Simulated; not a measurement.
ReS3: single-point calculation

ReS3 (4 atoms in the cell), computed with DFT PBE, scalar-relativistic, plane waves, PAW, spin-polarised.

The structure was made by swapping elements on the sites of another compound; it need not be a known phase. It belongs to a series of runs on one base structure; here: BiF3 (D0_3) type (Fm-3m, No. 225). Figures and captions count atoms from 1; the log counts them from 0 in places.

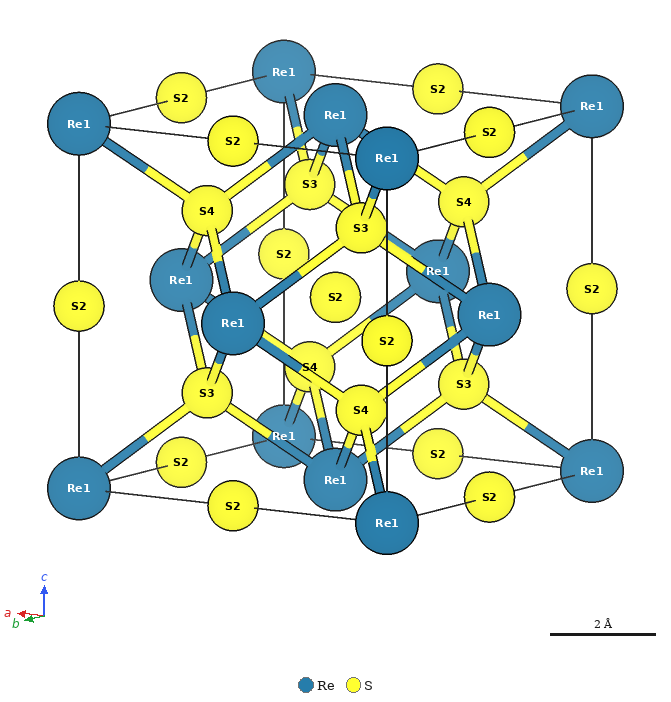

**Figure 1.** The input geometry (ball-and-stick view of the cell 4 times as large as that of the calculation, set on its symmetry axes, seen at an oblique angle; atoms are numbered from 1 in the order of the input).

Input:
```yaml
crystal:
  lattice:
    - [0.0, 3.5373875498, 3.5373875498]
    - [3.5373875498, 0.0, 3.5373875498]
    - [3.5373875498, 3.5373875498, 0.0]
  atoms:
    - { symbol: Re, position: [0.0, 0.0, 0.0], spin: 1.0 }
    - { symbol: S, position: [0.5, 0.5, 0.5] }
    - { symbol: S, position: [0.25, 0.25, 0.25] }
    - { symbol: S, position: [0.75, 0.75, 0.75] }
basis:
  ecutwfc: 420
kpoints:
  mp_grid: { grid: [4, 4, 4] }
hamiltonian:
  xc: pbe
scf:
  occupations: { method: gaussian, width: 0.1 }
  lower_state_search: "off"
output:
  forces: true
  stress: true
  eigenvalues: true
  populations: true
magnetization:
  spin_polarized: true
```

Launched with:
```bash
dft run input.yaml --threads 1 --pin off --max-ram 2560MiB --backend cpu --events-out ev --progress --plain --runs-dir out
```

Output:
```
Engine: dft, x86_64-unknown-linux-gnu
Pseudopotentials: kind: paw
Pseudopotential: Re, paw, valence charge 15, recommended cutoff 420 eV (normal), Re.paw
Pseudopotential: S, paw, valence charge 6, recommended cutoff 420 eV (normal), S.paw
Functional definition: PBE
  parameter kappa = 0.804
  parameter beta = 0.06672455060314922
  exchange = pbe_x(kappa = kappa, mu = beta*pi^2/3)
  correlation = pbe_c(beta = beta)
Crystal: 4 atoms, lattice volume = 88.527 Å³
Basis set: ecut = 420 eV, 1759 PW (Γ), exchange–correlation on 72×72×72 points (8 copies of the dense FFT grid, shifted against one another)
Bands: 21, of which v1, the nominal top of the filled ones, is band 17 counted from 1 (16 counted from 0)
Symmetry: 48 space group operations
Space group: Fm-3m (ITA 225), of the structure as read, at distance tolerance 4.5e-5 Å
Magnetic group: BNS 225.116 (UNI 1618), of the structure as read, at distance tolerance 4.5e-5 Å
k-points: 8 of 64
Non-local potential: Re, projectors of the file, l = 0: 3, l = 1: 2, l = 2: 2, l = 3: 1
Non-local potential: S, projectors of the file, l = 0: 2, l = 1: 2, l = 2: 2
PAW form: soft (Blöchl's): semilocal exchange-correlation on the pseudo side does not see the compensation charge
PAW one-centre angular grid: Re, 590 points (default); XC on 64 Gauss nodes
PAW one-centre angular grid: S, 110 points (default); XC on 64 Gauss nodes
Initial density: superposition of atomic densities (chi_scale 0.1, normalization cell, long waves kept (reshape's long-wave potential 0.00 eV rms))
Starting moments: Σ|m| = 1 μB on 1 of 4 sites
Initial wavefunctions: pseudopotential atomic-orbital guess
Functional: x = pbe(κ = 0.804, μ = 0.2195149727645171), c = pbe(β = 0.06672455060314922)
SCF iter   1: F=—  HF=-13567.503326 eV  |F-HF|=—  |Δ(HF+E_count)|=         —  Δρ=2.90e-2 (↑2.39e-2 ↓2.90e-2)  dr2=3.88e0  dr2_m=1.59e-1  M=0.376 μB ∫|m|=0.872 μB  β_m=0.30  ethr=3.10e-3  ⟨swp⟩=4.1  Hψ=1342  notcnv=0
preconditioner: auto → Kerker (q_TF=auto, 2.315 Å⁻¹)  [metal: Δε(μ)=0.046 eV  Ē_g=5.387 eV  σ=0.100 eV  W_gap=0.26  n_scr=14 (ndim 8)  ℏωp=19.7 eV  f_vac=0.000  D(μ)=5.18/eV (n_scr^D=58)]
spin=Collinear: Kerker preconditioning applied to the charge; magnetization (m = ρ↑ − ρ↓) channel mixes plain (no charge-response kernel on spin).
SCF iter   2: F=—  HF=-13567.445092 eV  |F-HF|=—  |Δ(HF+E_count)|=   5.82e-2  Δρ=2.17e-2 (↑2.17e-2 ↓1.84e-2)  dr2=2.79e0  dr2_m=6.76e-2  M=0.607 μB ∫|m|=1.200 μB  β_m=1.00  ethr=3.10e-3  ⟨swp⟩=2.0  Hψ=524  notcnv=0  defer=1
SCF iter   3: F=—  HF=-13567.355435 eV  |F-HF|=—  |Δ(HF+E_count)|=   8.97e-2  Δρ=9.21e-3 (↑8.58e-3 ↓9.21e-3)  dr2=1.37e-1  dr2_m=2.42e-2  M=0.670 μB ∫|m|=1.633 μB  β_m=1.00  ethr=3.10e-3  ⟨swp⟩=1.6  Hψ=374  notcnv=0  defer=1
SCF iter   4: F=—  HF=-13567.390053 eV  |F-HF|=—  |Δ(HF+E_count)|=   3.46e-2  Δρ=8.59e-3 (↑8.59e-3 ↓4.66e-3)  dr2=5.00e-2  dr2_m=3.27e-2  M=0.808 μB ∫|m|=2.116 μB  β_m=1.00  ethr=4.15e-4  ⟨swp⟩=2.6  Hψ=652  notcnv=0  defer=1
SCF iter   5: F=—  HF=-13567.435567 eV  |F-HF|=—  |Δ(HF+E_count)|=   4.55e-2  Δρ=8.65e-3 (↑4.67e-3 ↓8.65e-3)  dr2=4.98e-2  dr2_m=3.49e-2  M=0.955 μB ∫|m|=2.638 μB  β_m=1.00  ethr=1.51e-4  ⟨swp⟩=1.4  Hψ=398  notcnv=0  defer=1
SCF iter   6: F=—  HF=-13567.482725 eV  |F-HF|=—  |Δ(HF+E_count)|=   4.72e-2  Δρ=7.10e-3 (↑4.91e-3 ↓7.10e-3)  dr2=1.70e-2  dr2_m=2.84e-2  M=1.106 μB ∫|m|=3.109 μB  β_m=1.00  ethr=1.51e-4  ⟨swp⟩=1.9  Hψ=474  notcnv=0  defer=1
SCF iter   7: F=—  HF=-13567.541928 eV  |F-HF|=—  |Δ(HF+E_count)|=   5.92e-2  Δρ=8.17e-3 (↑8.17e-3 ↓2.90e-3)  dr2=2.48e-1  dr2_m=9.08e-3  M=1.170 μB ∫|m|=3.368 μB  β_m=1.00  ethr=5.15e-5  ⟨swp⟩=2.0  Hψ=645  notcnv=0  defer=1
SCF iter   8: F=—  HF=-13567.539534 eV  |F-HF|=—  |Δ(HF+E_count)|=   2.39e-3  Δρ=4.86e-3 (↑2.53e-3 ↓4.86e-3)  dr2=1.82e-2  dr2_m=1.05e-2  M=1.198 μB ∫|m|=3.658 μB  β_m=1.00  ethr=5.15e-5  ⟨swp⟩=2.0  Hψ=560  notcnv=0  defer=1
SCF iter   9: F=—  HF=-13567.557452 eV  |F-HF|=—  |Δ(HF+E_count)|=   1.79e-2  Δρ=4.08e-3 (↑1.32e-3 ↓4.08e-3)  dr2=2.94e-2  dr2_m=4.96e-3  M=1.220 μB ∫|m|=3.887 μB  β_m=1.00  ethr=5.15e-5  ⟨swp⟩=1.8  Hψ=437  notcnv=0  defer=1
SCF iter  10: F=—  HF=-13567.567729 eV  |F-HF|=—  |Δ(HF+E_count)|=   1.03e-2  Δρ=3.68e-3 (↑1.18e-3 ↓3.68e-3)  dr2=4.40e-2  dr2_m=2.32e-3  M=1.224 μB ∫|m|=4.042 μB  β_m=0.30  ethr=5.15e-5  ⟨swp⟩=1.6  Hψ=373  notcnv=0  defer=1
Mixer restart at iter 10: flushing history
spin-set hold released at iteration 10 (site moments contracting): the magnetisation degrees of freedom join the quasi-Newton model from the next iteration; the mixer history was flushed
SCF iter  11: F=—  HF=-13567.567544 eV  |F-HF|=—  |Δ(HF+E_count)|=   1.85e-4  Δρ=2.27e-3 (↑2.27e-3 ↓1.45e-3)  dr2=3.10e-3  dr2_m=1.93e-3  M=1.239 μB ∫|m|=4.058 μB  β_m=0.37  ethr=5.15e-5  ⟨swp⟩=1.8  Hψ=391  notcnv=0  defer=1
SCF iter  12: F=—  HF=-13567.569765 eV  |F-HF|=—  |Δ(HF+E_count)|=   2.22e-3  Δρ=1.57e-3 (↑1.54e-3 ↓1.57e-3)  dr2=2.03e-3  dr2_m=1.53e-3  M=1.241 μB ∫|m|=4.097 μB  β_m=0.29  ethr=9.41e-6  ⟨swp⟩=1.3  Hψ=354  notcnv=0  defer=1
SCF iter  13: F=—  HF=-13567.571854 eV  |F-HF|=—  |Δ(HF+E_count)|=   2.09e-3  Δρ=1.25e-3 (↑1.25e-3 ↓1.08e-3)  dr2=6.20e-4  dr2_m=9.32e-4  M=1.247 μB ∫|m|=4.150 μB  β_m=0.69  ethr=6.14e-6  ⟨swp⟩=1.9  Hψ=412  notcnv=0  defer=1
SCF iter  14: F=—  HF=-13567.574108 eV  |F-HF|=—  |Δ(HF+E_count)|=   2.25e-3  Δρ=3.75e-4 (↑3.29e-4 ↓3.75e-4)  dr2=5.10e-5  dr2_m=9.55e-5  M=1.256 μB ∫|m|=4.275 μB  β_m=0.82  ethr=1.88e-6  ⟨swp⟩=2.0  Hψ=576  notcnv=0  defer=2
SCF iter  15: F=—  HF=-13567.574329 eV  |F-HF|=—  |Δ(HF+E_count)|=   2.21e-4  Δρ=8.16e-5 (↑8.16e-5 ↓6.07e-5)  dr2=7.92e-6  dr2_m=3.22e-6  M=1.257 μB ∫|m|=4.325 μB  β_m=0.91  ethr=1.55e-7  ⟨swp⟩=2.1  Hψ=614  notcnv=0  defer=3
SCF iter  16: F=—  HF=-13567.574337 eV  |F-HF|=—  |Δ(HF+E_count)|=   7.84e-6  Δρ=2.32e-5 (↑1.99e-5 ↓2.32e-5)  dr2=8.51e-7  dr2_m=2.19e-7  M=1.257 μB ∫|m|=4.333 μB  β_m=0.96  ethr=2.40e-8  ⟨swp⟩=2.1  Hψ=516  notcnv=0  defer=3
SCF iter  17: F=-13567.574338 eV  HF=-13567.574338 eV  |F-HF|=1.52e-8  |Δ(HF+E_count)|=   8.74e-7  Δρ=3.06e-6 (↑3.03e-6 ↓3.06e-6)  dr2=1.78e-8  dr2_m=3.81e-9  M=1.256 μB ∫|m|=4.335 μB  ethr=3.03e-10  ⟨swp⟩=3.9  Hψ=1364  notcnv=0
SCF 1 converged in 17 iterations: F = -13567.574338 eV  dr2 = 1.78e-8
  greatest PAW one-centre occupation: 0.999 electrons in one spin orbital (limit 2), on the Re atom at site 0 (counted from 0), in its partial waves of l = 0
```

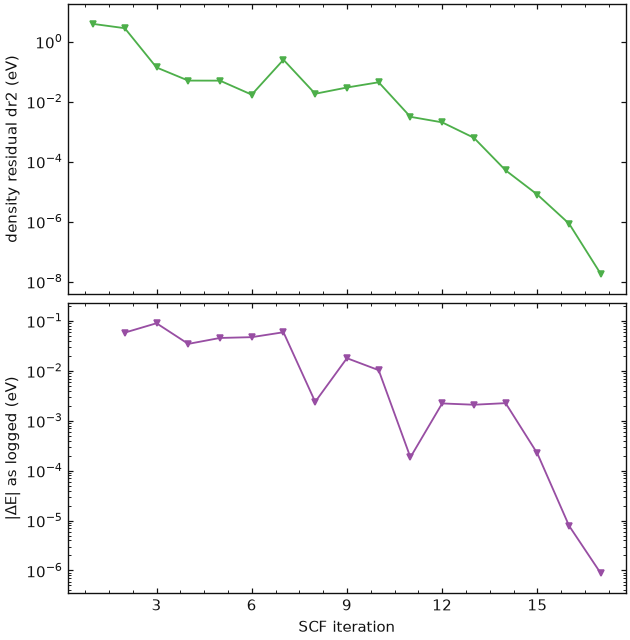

**Figure 2.** Convergence of the self-consistent field: density residual dr2 and size of the energy change against the SCF iteration. The residual comes down, with one marked jump up, by a factor of about 15, at step 7.

```
SCF converged after 17 iterations
Magnetization: 1.2564 μB (17.1282 up, 15.8718 down)
Absolute magnetization: 4.3337 μB (∫|ρ↑−ρ↓|, with the PAW one-centre terms)
Spin contamination: 1.0442 ħ² per cell (⟨S²⟩ above its minimum at these occupations)
Per-site moments (μB) at R_I (Å): [(2.49150157718293, 1.2636803359775064), (-0.7048852245270397, 1.2636803359775064), (-0.3635770539642879, 1.2636803359775064), (-0.3635770539642873, 1.2636803359775064)]
Free energy (F): -13567.574338 eV
Harris-Foulkes:  -13567.574338 eV  (|F-HF|=1.52e-8)
Internal energy: -13567.560392 eV  (E = F + TS)
E sigma→0 (E₀):  -13567.567365 eV
Entropy (-TS):   -0.013945 eV (-3.486 meV/atom)
Fermi energy:    7.248332 eV
--- Per-component energies (eV) ---
  E_band       = -289.974410
  E_kinetic    = 828.885065
  E_local      = -1751.172505  (includes V_loc(G=0)·N_el)
  E_nonlocal   = 141.454167
  E_hartree    = 597.322111
  E_xc         = -679.506220
  E_vxc        = -545.832145  (∫ρ·V_xc dr)
  E_paw        = -10460.012090  (= ΣΔE_a)
  E_vpaw       = -157.951347  (= ΣTr[D̂ρ^β])
  E_aug_tail   = -0.000073  (compensation charges beyond the density's cutoff)
  E_ewald      = -2244.530847
  E_smearing   = -0.013945  (= −TS)
  E_closure    = 0.000000  (closes the sum)
  Σ components = -13567.574338   (vs F -13567.574338, Δ=0.00e0)
--- Forces (eV/Å), atoms counted from 1 ---
  atom   1  Re    -0.00000000     0.00000000     0.00000000
  atom   2  S      0.00000000     0.00000000    -0.00000000
  atom   3  S     -0.00000000    -0.00000000    -0.00000000
  atom   4  S     -0.00000000    -0.00000000    -0.00000000
  max |Σ_I F_I| component: 1.16e-17 eV/Å
--- Stress (GPa, compression-positive) ---
      -20.184576      -0.000000       0.000000
        0.000000     -20.184576      -0.000000
       -0.000000      -0.000000     -20.184576
  P = ⅓ Tr σ = -20.1846 GPa (-201.846 kbar)
--- Band table (eV; the first three rows and the last of 16) ---
  k-point 0 ↑: bands = ["-73.8639", "-35.8263", "-35.8263", "-35.8263", "-6.1517", "-3.7470", "-2.7746", "3.4035", "3.4035", "3.4035", "5.0361", "5.0361", "5.0361", "5.4147", "5.4147", "7.1063", "7.1063", "7.1063", "7.8342", "8.0312", "8.0312"]
  k-point 1 ↑: bands = ["-73.8639", "-35.8265", "-35.8263", "-35.8263", "-5.7979", "-4.0197", "-3.0944", "3.3845", "3.3845", "3.5711", "4.5944", "4.5944", "4.8648", "6.1785", "6.1785", "6.4326", "6.5669", "6.5669", "7.8814", "8.5456", "8.5456"]
  k-point 2 ↑: bands = ["-73.8639", "-35.8268", "-35.8263", "-35.8263", "-5.0884", "-4.6652", "-3.3792", "3.1507", "3.2509", "3.2509", "5.1063", "5.1063", "5.3145", "5.3145", "5.8570", "6.1818", "6.9364", "6.9364", "7.8942", "9.0288", "9.0288"]
  k-point 7 ↓: bands = ["-72.6622", "-34.2448", "-34.2448", "-34.2446", "-4.9611", "-4.9163", "-4.9163", "1.9554", "3.7140", "3.7140", "4.2603", "5.6496", "6.2741", "6.5502", "6.6728", "6.6728", "8.0257", "8.4217", "8.5226", "8.5226", "8.7978"]
--- Löwdin populations: 4 sites ---
  site symbol       q [e]    m [muB]
     0     Re     14.1475     2.8550
     1      S      6.1559    -0.7983
     2      S      6.2380    -0.4043
     3      S      6.2380    -0.4043
  spilling = 0.006685 (of n_electrons = 33.000000)
```

File populations.tsv:
```
# site	symbol	l	j	q_up	q_dn
# orbitals = lowdin
# n_electrons = 33.000000
# spilling = 0.006685
0	Re	0_5S	-	0.998134	0.998164
0	Re	0_6S	-	0.396770	0.322662
0	Re	1_5P	-	2.999468	2.999425
0	Re	2_5D	-	4.106889	1.325999
1	S	0_3S	-	0.992436	0.991993
1	S	1_3P	-	1.686374	2.485112
2	S	0_3S	-	0.980998	0.973778
2	S	1_3P	-	1.935820	2.347390
3	S	0_3S	-	0.980998	0.973778
3	S	1_3P	-	1.935820	2.347390
```

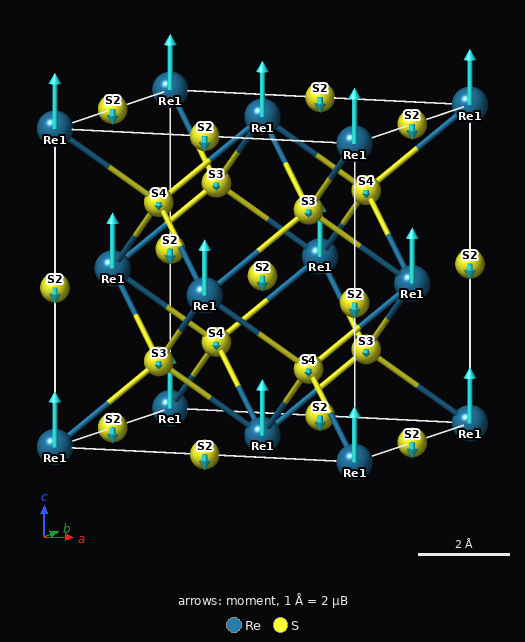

**Figure 3.** Magnetic moments of the sites as teal arrows (ball-and-stick view of the cell 4 times as large as that of the calculation, set on its symmetry axes, seen slightly off an axis; atoms are numbered from 1 in the order of the input); small moments hardly show. The run is collinear, so the axis drawn is arbitrary. Site moments: Re1 (2.49 μB); S2 (−0.70 μB); S3, S4 (−0.36 μB). They are counted near the atoms and needn't add up to the moment of the cell.

Results in brief:

| quantity | value |
| --- | --- |
| outcome | converged |
| space group (tolerance 0.01 Å) | Fm-3m (225) |
| electrons treated | 33 |
| free energy | −13567.5743 eV |
| Fermi energy | 7.248 eV |
| gap on the k-point mesh | none (metallic) |
| net moment of the cell | 1.26 μB |
| integrated absolute moment | 4.33 μB |
| pressure | −20.18 GPa |
| largest force (length of the vector) | under 0.001 eV/Å |
| hardware | 1 thread of Intel Xeon (Granite Rapids), 192 GiB of memory available, shared host |
| wall time | 2 s |
| peak memory | 0.37 GiB |

Spin–orbit coupling is left out, which matters for Re. The cell is under a tension of 20 GPa at this level, so it is not at its equilibrium volume.
